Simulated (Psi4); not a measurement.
**Single-point calculation of NF3**

The run: single-point calculation of NF3. Method and program: PBE/6-31G, RKS (Psi4 1.11).

The geometry comes from this level: PBE0-D4/def2-TZVP.

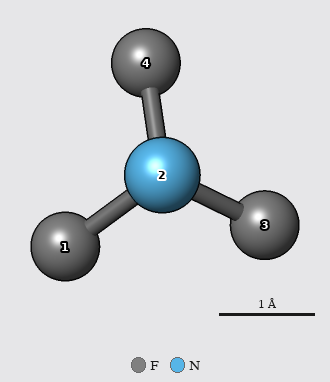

The structure as given in the input (ball-and-stick view, seen on its broad side; atoms are numbered from 1 in the order of the input). Bond lengths as drawn: F–N 1.36 Å.

**Input (calc.py)**
```python
import psi4

psi4.set_memory('1600 MB')
psi4.set_num_threads(1)
psi4.set_output_file('psi4.out', False)

molecule = psi4.geometry("""
F      1.16031074     0.00064251     2.01620549
N      0.66786701    -0.14012319    -0.50313958
F     -1.20239494    -1.90199045    -0.59004809
F     -0.62578281     2.04149003    -0.92301783
units bohr
symmetry c1
""")

psi4.set_options(dict(basis='6-31G', puream=True, scf_type='pk', dft_radial_points=99, dft_spherical_points=590))

E = psi4.energy("pbe", molecule=molecule)
print(f'pbe energy: {E:.10f} Eh')
```

Run on 1 thread of Intel Xeon (Granite Rapids), 12 GiB of memory available, shared host.

Launch command:
```bash
python calc.py
```

**What the program printed**
```
Psi4 1.11 release

   => Loading Basis Set <=

    Name: 6-31G
    Role: ORBITAL
    Keyword: BASIS

         ---------------------------------------------------------
                                   SCF
                              RKS Reference
                        1 Threads,   1525 MiB Core
         ---------------------------------------------------------

  ==> Geometry <==

    Molecular point group: c1
    Full point group: C1

    Geometry (in Bohr), charge = 0, multiplicity = 1:

       Center              X                  Y                   Z               Mass
    ------------   -----------------  -----------------  -----------------  -----------------
         F            1.207300827433    -0.009221397860     1.980805371842    18.998403162730
         N            0.714857097433    -0.149987097860    -0.538539698158    14.003074004430
         F           -1.155404852567    -1.911854357860    -0.625448208158    18.998403162730
         F           -0.578792722567     2.031626122140    -0.958417948158    18.998403162730

  Running in c1 symmetry.

  Rotational constants: A =      0.36200  B =      0.36198  C =      0.19811 [cm^-1]
  Rotational constants: A =  10852.55566  B =  10852.01151  C =   5939.18195 [MHz]
  Nuclear repulsion =  134.276059561418833

  Charge       = 0
  Multiplicity = 1
  Electrons    = 34
  Nalpha       = 17
  Nbeta        = 17

  ==> Algorithm <==

  SCF Algorithm Type is PK.
  DIIS enabled.
  MOM disabled.
  Fractional occupation disabled.
  Guess Type is SAD.
  Energy threshold   = 1.00e-06
  Density threshold  = 1.00e-06
  Integral threshold = 1.00e-12

  ==> Primary Basis <==

  Basis Set: 6-31G
    Blend: 6-31G
    Number of shells: 20
    Number of basis functions: 36
    Number of Cartesian functions: 36
    Spherical Harmonics?: true
    Max angular momentum: 1

  ==> DFT Potential <==

   => LibXC <=

    Version 7.1.2

   => Composite Functional: PBE <=

    PBE GGA Exchange-Correlation Functional

    Deriv               =              1
    GGA                 =           TRUE
    Meta                =          FALSE

    Exchange Hybrid     =          FALSE
    MP2 Hybrid          =          FALSE

   => Exchange Functionals <=

    1.0000     XC_GGA_X_PBE

   => Correlation Functionals <=

    1.0000     XC_GGA_C_PBE

   => LibXC Density Thresholds  <==

    XC_GGA_C_PBE:  1.00E-12
    XC_GGA_X_PBE:  1.00E-15

   => Molecular Quadrature <=

    Radial Scheme          =       TREUTLER
    Pruning Scheme         =           NONE
    Nuclear Scheme         =       TREUTLER

    Blocking Scheme        =         OCTREE
    BS radius alpha        =              1
    Pruning alpha          =              1
    Radial Points          =             99
    Spherical Points       =            590
    Total Points           =         221968
    Total Blocks           =           1702
    Max Points             =            256
    Max Functions          =             35
    Weights Tolerance      =       1.00E-15

  ==> Integral Setup <==

  Using in-core PK algorithm.
   Calculation information:
      Number of atoms:                   4
      Number of AO shells:              20
      Number of primitives:             56
      Number of atomic orbitals:        36
      Number of basis functions:        36

      Integral cutoff                 1.00e-12
      Number of threads:                 1

  Performing in-core PK
  Using 444222 doubles for integral storage.
  We computed 21216 shell quartets total.
  Whereas there are 22155 unique shell quartets.

  ==> DiskJK: Disk-Based J/K Matrices <==

    J tasked:                  Yes
    K tasked:                   No
    wK tasked:                  No
    Memory [MiB]:              938
    Schwarz Cutoff:          1E-12

  Cached 100.0% of DFT collocation blocks in 0.201 [GiB].

  Minimum eigenvalue in the overlap matrix is 1.1569557914E-02.
  Reciprocal condition number of the overlap matrix is 3.4523733365E-03.
    Using symmetric orthogonalization.

  ==> Pre-Iterations <==

  SCF Guess: Superposition of Atomic Densities via on-the-fly atomic UHF (no occupation information).

   -------------------------
    Irrep   Nso     Nmo
   -------------------------
     A         36      36
   -------------------------
    Total      36      36
   -------------------------

  ==> Iterations <==

                        Total Energy        Delta E     RMS |[F,P]|

   @RKS iter SAD:  -353.55246234000401   -3.53552e+02   0.00000e+00
   @RKS iter   1:  -353.60549744501128   -5.30351e-02   1.08678e-02 DIIS/ADIIS
   @RKS iter   2:  -353.40668655071232    1.98811e-01   2.38888e-02 DIIS/ADIIS
   @RKS iter   3:  -353.65966223018631   -2.52976e-01   1.82296e-03 DIIS/ADIIS
   @RKS iter   4:  -353.66139548759543   -1.73326e-03   4.38429e-04 DIIS/ADIIS
   @RKS iter   5:  -353.66151124536253   -1.15758e-04   2.60546e-05 DIIS
   @RKS iter   6:  -353.66151154971936   -3.04357e-07   2.20454e-06 DIIS
   @RKS iter   7:  -353.66151154856664    1.15273e-09   2.72631e-06 DIIS
   @RKS iter   8:  -353.66151155199407   -3.42743e-09   4.12408e-08 DIIS
  Energy and wave function converged.

  ==> Post-Iterations <==

   Electrons on quadrature grid:
      Ntotal   =   33.9999998520 ; deviation = -1.480e-07

    Orbital Energies [Eh]
    ---------------------

    Doubly Occupied:

       1A    -24.341833     2A    -24.341776     3A    -24.341768
       4A    -14.268892     5A     -1.305394     6A     -1.158254
       7A     -1.158243     8A     -0.747137     9A     -0.576851
      10A     -0.576848    11A     -0.515164    12A     -0.422717
      13A     -0.422712    14A     -0.380685    15A     -0.380681
      16A     -0.364082    17A     -0.290909

    Virtual:

      18A     -0.031523    19A     -0.023427    20A     -0.023418
      21A      0.569807    22A      0.569809    23A      0.605244
      24A      0.785371    25A      1.001551    26A      1.001557
      27A      1.052885    28A      1.158191    29A      1.158195
      30A      1.235815    31A      1.285809    32A      1.307582
      33A      1.307583    34A      1.842140    35A      1.842166
      36A      2.398301

    Final Occupation by Irrep:
              A
    DOCC [    17 ]
    NA   [    17 ]
    NB   [    17 ]

  @RKS Final Energy:  -353.66151155199407

   => Energetics <=

    Nuclear Repulsion Energy =            134.2760595614188333
    One-Electron Energy =                -757.6810547112144150
    Two-Electron Energy =                 307.6090842950565047
    DFT Exchange-Correlation Energy =     -37.8656006972549974
    Empirical Dispersion Energy =           0.0000000000000000
    VV10 Nonlocal Energy =                  0.0000000000000000
    Total Energy =                       -353.6615115519940673

Computation Completed

Properties will be evaluated at   0.000000,   0.000000,   0.000000 [a0]

Properties computed using the SCF density matrix

 Multipole Moments:

 ------------------------------------------------------------------------------------
     Multipole            Electronic (a.u.)      Nuclear  (a.u.)        Total (a.u.)
 ------------------------------------------------------------------------------------

 L = 1.  Multiply by 2.5417464519 to convert [e a0] to [Debye]
 Dipole X            :         -0.2767331            0.2619290           -0.0148041
 Dipole Y            :          0.0581119           -0.0549564            0.0031555
 Dipole Z            :          0.2084906           -0.1973249            0.0111656
 Magnitude           :                                                    0.0188093

 ------------------------------------------------------------------------------------

	total time  =          3 seconds =       0.05 minutes
```

**Standard output**
```
pbe energy: -353.6615115520 Eh
```

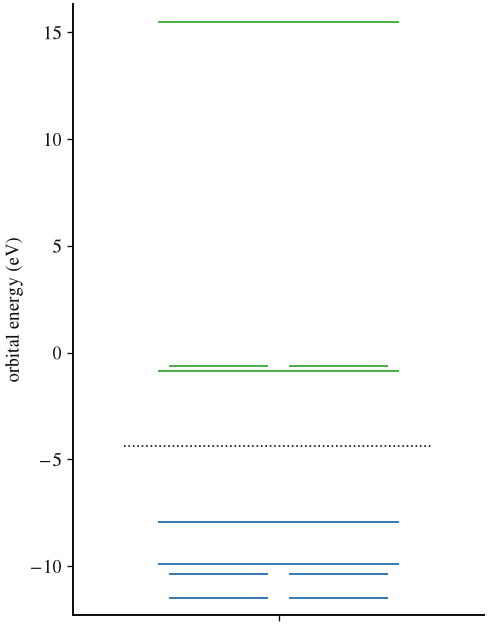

Orbital energies near the frontier; the dotted line parts filled from empty levels, and levels within 0.02 eV of each other stand side by side. Highest filled −7.92 eV, lowest empty −0.86 eV, 7.06 eV apart.

**Summary**

- outcome: converged
- total energy: −353.661512 hartree
- basis functions: 36
- HOMO: −7.92 eV
- LUMO: −0.86 eV
- dipole moment: 0.05 D
- wall time: 4.5 s
- peak memory: 0.42 GiB
